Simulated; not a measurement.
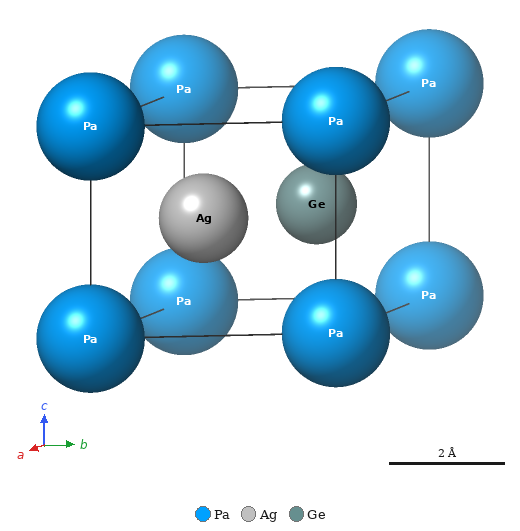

**Figure 1.** The input geometry (spheres-only view of the cell of the calculation, seen slightly off an axis).

Single-point calculation, with input and output: PaAgGe

- system: PaAgGe (3 atoms in the cell)
- method: DFT, PBEsol, plane waves, PAW, spin-polarised

The structure was built on a prototype by a generator; it need not be a known phase. Some settings of this run were made unusual or wrong on purpose.

**The input**
```yaml
crystal:
  lattice:
    - [4.340890772428, 0.0, 0.0]
    - [-2.170445386214, 3.759321683976, 0.0]
    - [0.0, 0.0, 3.7686318412]
  atoms:
    - { symbol: Pa, position: [0.0, 0.0, 0.0], spin: 2.0 }
    - { symbol: Ag, position: [0.6666666666667, 0.3333333333333, 0.5] }
    - { symbol: Ge, position: [0.3333333333333, 0.6666666666667, 0.5] }
basis:
  ecutwfc: 420
  ecutrho_ratio: 4
kpoints:
  mp_grid: { grid: [1, 1, 1] }
hamiltonian:
  xc: pbesol
scf:
  occupations: { method: gaussian, width: 0.05 }
  max_iter: 75
output:
  forces: true
  stress: true
magnetization:
  spin_polarized: true
```

Run on 4 threads of Arm Neoverse N1, 16 GiB of memory available, shared host.

Launched with:
```bash
dft run input.yaml --threads 4 --pin off --max-ram 4096MiB --backend cpu --events-out ev --progress --plain --runs-dir out
```

**The program's output**
```
Warning: crystal.symmetry: left for the order of Pa's open 5f shell — unitary ops 12 → 1 (the run's iterations solve that shell at the Γ point alone, where a group saves them nothing, and its lowest order is sought among those that keep no operation: nothing is wrong with the run, but its result does not have the whole symmetry of the cell. A relaxation that reads its state is made as that stands; a phonon run, and another relaxation or dynamics that doesn't go on from its input's single point (magnetization.spin_polarized), keeps its input's symmetry and loses the order: type crystal.symmetry.detect: false there, as far as it allows that. To keep the whole group here type crystal.symmetry.detect: true: the run then seeks the lowest of the orders that the group keeps, and can end higher)
band count auto-derived: 33 (N_el = 46.0; filled up to band 23; 29 by the electrons, moments and atoms)
Engine: dft, aarch64-unknown-linux-gnu
Pseudopotentials: kind: paw
Pseudopotential: Pa, paw, valence charge 13, recommended cutoff 420 eV (normal), Pa.paw
Pseudopotential: Ag, paw, valence charge 19, recommended cutoff 420 eV (normal), Ag.paw
Pseudopotential: Ge, paw, valence charge 14, recommended cutoff 420 eV (normal), Ge.paw
Functional definition: PBEsol
  exchange = pbesol_x
  correlation = pbesol_c
Crystal: 3 atoms, lattice volume = 61.500 Å³
Basis set: ecut = 420 eV, 1195 PW (Γ), exchange–correlation on 60×60×54 points (8 copies of the dense FFT grid, shifted against one another)
Bands: 33, of which v1, the nominal top of the filled ones, is band 23 counted from 1 (22 counted from 0)
Symmetry: 1 space group operations
k-points: 1
Non-local potential: Pa, projectors of the file, l = 0: 3, l = 1: 2, l = 2: 2, l = 3: 3
Non-local potential: Ag, projectors of the file, l = 0: 3, l = 1: 2, l = 2: 2, l = 3: 1
Non-local potential: Ge, projectors of the file, l = 0: 2, l = 1: 2, l = 2: 3, l = 3: 1
PAW form: soft (Blöchl's): semilocal exchange-correlation on the pseudo side does not see the compensation charge
PAW frozen core: Pa, regenerated for the run's functional, and the local potential with it (the file was generated under x = pbe(κ = 0.804, μ = 0.2195149727645171), c = pbe(β = 0.06672455060314922))
PAW frozen core: Ag, regenerated for the run's functional, and the local potential with it (the file was generated under x = pbe(κ = 0.804, μ = 0.2195149727645171), c = pbe(β = 0.06672455060314922))
PAW frozen core: Ge, regenerated for the run's functional, and the local potential with it (the file was generated under x = pbe(κ = 0.804, μ = 0.2195149727645171), c = pbe(β = 0.06672455060314922))
PAW one-centre angular grid: Pa, 590 points (default); XC on 64 Gauss nodes
PAW one-centre angular grid: Ag, 590 points (default); XC on 64 Gauss nodes
PAW one-centre angular grid: Ge, 590 points (default); XC on 64 Gauss nodes
Initial density: superposition of atomic densities (chi_scale 0.1, normalization cell)
Starting moments: Σ|m| = 2 μB on 1 of 3 sites
Initial wavefunctions: pseudopotential atomic-orbital guess
Functional: x = pbesol(κ = 0.804, μ = 0.12345679012345678), c = pbesol(β = 0.046)
SCF iter   1: F=—  HF=-25243.215788 eV  |F-HF|=—  |Δ(HF+E_count)|=         —  Δρ=9.46e-2 (↑9.46e-2 ↓8.58e-2)  dr2=2.17e1  dr2_m=9.38e-1  M=0.000 μB ∫|m|=0.296 μB  β_m=0.30  ethr=3.10e-3  ⟨swp⟩=5.0  Hψ=232  notcnv=0
Mixer restart at iter 1: flushing history
preconditioner: auto → Resta (q_TF=auto, 2.599 Å⁻¹)  ε∞=5.3  [insulator: Δε(μ)=0.705 eV  Ē_g=13.762 eV  σ=0.050 eV  W_gap=1.00  n_scr=20 (ndim 8)  ℏωp=28.4 eV  f_vac=0.000  D(μ)=0.00/eV (n_scr^D=0)  ε∞_Penn≈5.3]
spin=Collinear: Resta preconditioning applied to the charge; magnetization (m = ρ↑ − ρ↓) channel mixes plain (no charge-response kernel on spin).
SCF iter   2: F=—  HF=-25239.900743 eV  |F-HF|=—  |Δ(HF+E_count)|=    3.32e0  Δρ=4.07e-2 (↑4.07e-2 ↓2.97e-2)  dr2=1.22e0  dr2_m=3.88e-1  M=0.243 μB ∫|m|=0.321 μB  β_m=0.34  ethr=3.10e-3  ⟨swp⟩=2.0  Hψ=140  notcnv=0  defer=8
SCF iter   3: F=—  HF=-25239.665235 eV  |F-HF|=—  |Δ(HF+E_count)|=   2.36e-1  Δρ=2.15e-2 (↑2.15e-2 ↓1.33e-2)  dr2=3.20e-1  dr2_m=6.75e-2  M=0.749 μB ∫|m|=0.761 μB  β_m=0.50  ethr=2.66e-3  ⟨swp⟩=2.0  Hψ=93  notcnv=0  defer=8
SCF iter   4: F=—  HF=-25239.608330 eV  |F-HF|=—  |Δ(HF+E_count)|=   5.69e-2  Δρ=1.11e-2 (↑1.11e-2 ↓1.09e-2)  dr2=9.45e-2  dr2_m=4.42e-2  M=1.436 μB ∫|m|=1.443 μB  β_m=0.75  ethr=6.95e-4  ⟨swp⟩=3.0  Hψ=124  notcnv=0  defer=8
SCF iter   5: F=—  HF=-25239.765259 eV  |F-HF|=—  |Δ(HF+E_count)|=         —  Δρ=1.06e-2 (↑1.06e-2 ↓5.46e-3)  dr2=6.43e-2  dr2_m=2.28e-2  M=1.864 μB ∫|m|=1.873 μB  β_m=1.00  ethr=2.05e-4  ⟨swp⟩=3.0  Hψ=128  notcnv=0  defer=6
Mixer restart at iter 5: flushing history
SCF iter   6: F=—  HF=-25239.620166 eV  |F-HF|=—  |Δ(HF+E_count)|=   1.45e-1  Δρ=1.24e-2 (↑1.24e-2 ↓4.43e-3)  dr2=1.34e-1  dr2_m=1.89e-2  M=1.885 μB ∫|m|=1.905 μB  β_m=0.75  ethr=1.09e-4  ⟨swp⟩=2.0  Hψ=124  notcnv=0  defer=6
SCF iter   7: F=—  HF=-25239.667593 eV  |F-HF|=—  |Δ(HF+E_count)|=   4.74e-2  Δρ=4.59e-3 (↑4.59e-3 ↓4.04e-3)  dr2=2.47e-2  dr2_m=3.63e-3  M=1.963 μB ∫|m|=1.986 μB  β_m=0.74  ethr=1.09e-4  ⟨swp⟩=2.0  Hψ=126  notcnv=0  defer=6
SCF iter   8: F=—  HF=-25239.664304 eV  |F-HF|=—  |Δ(HF+E_count)|=   3.29e-3  Δρ=2.60e-3 (↑2.60e-3 ↓1.79e-3)  dr2=1.08e-2  dr2_m=9.12e-4  M=1.992 μB ∫|m|=2.018 μB  β_m=0.73  ethr=5.37e-5  ⟨swp⟩=2.0  Hψ=137  notcnv=0  defer=6
SCF iter   9: F=—  HF=-25239.662568 eV  |F-HF|=—  |Δ(HF+E_count)|=   1.74e-3  Δρ=5.20e-4 (↑4.04e-4 ↓5.20e-4)  dr2=4.58e-4  dr2_m=2.17e-5  M=1.992 μB ∫|m|=2.020 μB  β_m=0.77  ethr=2.34e-5  ⟨swp⟩=2.0  Hψ=113  notcnv=0  defer=6
SCF iter  10: F=—  HF=-25239.662763 eV  |F-HF|=—  |Δ(HF+E_count)|=   1.95e-4  Δρ=2.81e-4 (↑1.95e-4 ↓2.81e-4)  dr2=1.13e-4  dr2_m=9.77e-6  M=1.990 μB ∫|m|=2.019 μB  β_m=0.74  ethr=9.96e-7  ⟨swp⟩=2.0  Hψ=110  notcnv=0  defer=6
SCF iter  11: F=—  HF=-25239.662797 eV  |F-HF|=—  |Δ(HF+E_count)|=   3.39e-5  Δρ=1.34e-4 (↑9.94e-5 ↓1.34e-4)  dr2=2.69e-5  dr2_m=2.67e-6  M=1.988 μB ∫|m|=2.017 μB  β_m=0.83  ethr=2.45e-7  ⟨swp⟩=2.0  Hψ=102  notcnv=0  defer=6
SCF iter  12: F=—  HF=-25239.662813 eV  |F-HF|=—  |Δ(HF+E_count)|=   1.59e-5  Δρ=7.11e-5 (↑4.49e-5 ↓7.11e-5)  dr2=6.54e-6  dr2_m=7.10e-7  M=1.988 μB ∫|m|=2.017 μB  β_m=0.92  ethr=5.85e-8  ⟨swp⟩=2.0  Hψ=98  notcnv=0  defer=6
SCF iter  13: F=—  HF=-25239.662819 eV  |F-HF|=—  |Δ(HF+E_count)|=   6.16e-6  Δρ=2.08e-5 (↑1.10e-5 ↓2.08e-5)  dr2=4.76e-7  dr2_m=5.90e-8  M=1.987 μB ∫|m|=2.017 μB  β_m=0.96  ethr=1.42e-8  ⟨swp⟩=2.0  Hψ=104  notcnv=0  defer=6
SCF iter  14: F=—  HF=-25239.662820 eV  |F-HF|=—  |Δ(HF+E_count)|=   6.15e-7  Δρ=2.39e-6 (↑1.79e-6 ↓2.39e-6)  dr2=1.11e-8  dr2_m=5.57e-10  M=1.987 μB ∫|m|=2.016 μB  β_m=0.96  ethr=1.03e-9  ⟨swp⟩=2.0  Hψ=104  notcnv=0  defer=6
SCF iter  15: F=-25239.662820 eV  HF=-25239.662820 eV  |F-HF|=2.55e-10  |Δ(HF+E_count)|=   8.24e-9  Δρ=5.57e-7 (↑5.57e-7 ↓2.73e-7)  dr2=4.09e-10  dr2_m=4.01e-11  M=1.987 μB ∫|m|=2.016 μB  ethr=2.40e-11  ⟨swp⟩=7.5  Hψ=291  notcnv=0
SCF 1 converged in 15 iterations: F = -25239.662820 eV  dr2 = 4.09e-10
  greatest PAW one-centre occupation: 1.001 electrons in one spin orbital (limit 2), on the Ag atom at site 1 (counted from 0), in its partial waves of l = 0
```

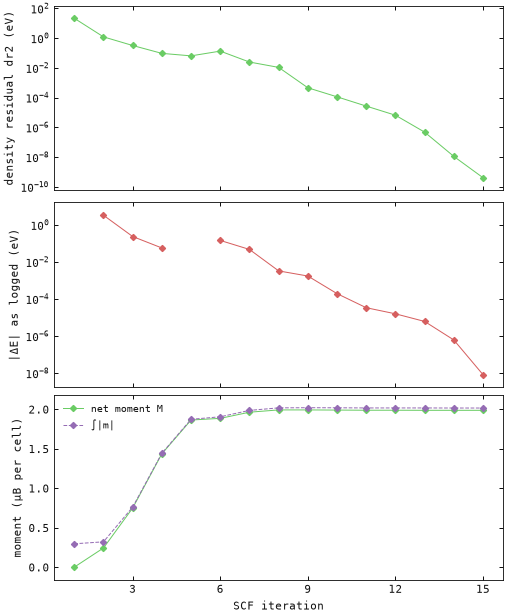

**Figure 2.** Convergence of the self-consistent field: density residual dr2, size of the energy change and magnetic moment against the SCF iteration. The residual comes down, with one marked jump up, by a factor of about 2, at step 6. The net moment goes from 0.0 to 2.0 μB per cell.

```
SCF converged after 15 iterations
Magnetization: 1.9870 μB (23.9935 up, 22.0065 down)
Absolute magnetization: 2.0184 μB (∫|ρ↑−ρ↓|, with the PAW one-centre terms)
Spin contamination: 0.0050 ħ² per cell (⟨S²⟩ above its minimum at these occupations)
Per-site moments (μB) at R_I (Å): [(0.8640994179987691, 1.2934198730704474), (0.15996269170326635, 1.0338134630934142), (0.22028750849824835, 1.0338134630934142)]
Free energy (F): -25239.662820 eV
Harris-Foulkes:  -25239.662820 eV  (|F-HF|=2.55e-10)
Internal energy: -25239.661530 eV  (E = F + TS)
E sigma→0 (E₀):  -25239.662175 eV
Entropy (-TS):   -0.001290 eV (-0.430 meV/atom)
Fermi energy:    16.596330 eV
--- Per-component energies (eV) ---
  E_band       = -309.931733
  E_kinetic    = 887.820390
  E_local      = -5265.727675  (includes V_loc(G=0)·N_el)
  E_nonlocal   = 688.330761
  E_hartree    = 2340.572674
  E_xc         = -494.541548
  E_vxc        = -480.523076  (∫ρ·V_xc dr)
  E_paw        = -18090.134155  (= ΣΔE_a)
  E_vpaw       = -820.977871  (= ΣTr[D̂ρ^β])
  E_aug_tail   = 0.000601  (compensation charges beyond the density's cutoff)
  E_ewald      = -5307.381016
  E_core_change = 1.398438  (= ΣΔE_core)
  E_smearing   = -0.001290  (= −TS)
  E_closure    = 0.000000  (closes the sum)
  Σ components = -25239.662820   (vs F -25239.662820, Δ=0.00e0)
--- Forces (eV/Å), atoms counted from 1 ---
  atom   1  Pa     0.00000027    -0.00000000    -0.00000027
  atom   2  Ag     0.00000007     0.00000015    -0.00000013
  atom   3  Ge     0.00000008    -0.00000006     0.00000019
  max |Σ_I F_I| component: 4.20e-7 eV/Å
--- Stress (GPa, compression-positive) ---
       21.016021      -0.000000      -0.000001
       -0.000000      21.016022      -0.000000
       -0.000001      -0.000000     -56.006364
  P = ⅓ Tr σ = -4.6581 GPa (-46.581 kbar)
--- Band table (eV) ---
  k-point 0 ↑: bands = ["-77.2122", "-40.6993", "-40.6993", "-40.6608", "-25.5700", "-8.7619", "-8.7619", "-8.7312", "-8.7312", "-8.7264", "-1.8934", "-1.8006", "-1.8006", "5.2980", "9.5974", "9.5974", "10.1148", "10.4606", "10.4606", "14.8319", "14.8319", "15.2981", "15.8294", "16.5085", "16.9776", "16.9776", "17.2899", "17.2899", "17.8531", "18.7982", "18.8322", "20.0610", "20.0610"]
  k-point 0 ↓: bands = ["-77.0827", "-40.6214", "-40.6214", "-40.4326", "-25.1388", "-8.7389", "-8.7389", "-8.6538", "-8.6538", "-8.6371", "-1.4633", "-1.4633", "-1.2935", "5.6755", "9.7285", "9.7285", "10.4501", "10.5614", "10.5614", "15.1669", "15.1669", "15.7874", "16.6842", "17.2637", "17.3418", "17.3418", "17.5503", "17.5503", "18.0825", "19.2524", "19.5730", "20.3732", "20.3732"]
```

**Outcome**

| quantity | value |
| --- | --- |
| outcome | converged |
| space group (tolerance 0.01 Å) | P-6m2 (187) |
| electrons treated | 46 |
| free energy | −25239.6628 eV |
| Fermi energy | 16.596 eV |
| net moment of the cell | 1.99 μB |
| integrated absolute moment | 2.02 μB |
| pressure | −4.66 GPa |
| largest force (length of the vector) | under 0.001 eV/Å |
| wall time | 1.9 s (CPU time 5.6 s) |
| peak memory | 0.37 GiB |

**What went wrong**

The input was spoiled on purpose: one k-point for a small cell (`kpoints.mp_grid.grid`). One point cannot sample the zone of a small cell. The run converged all the same; its numbers are those of the faulty input and shouldn't be used. Notes on the run: the state was not tested for a lower one.
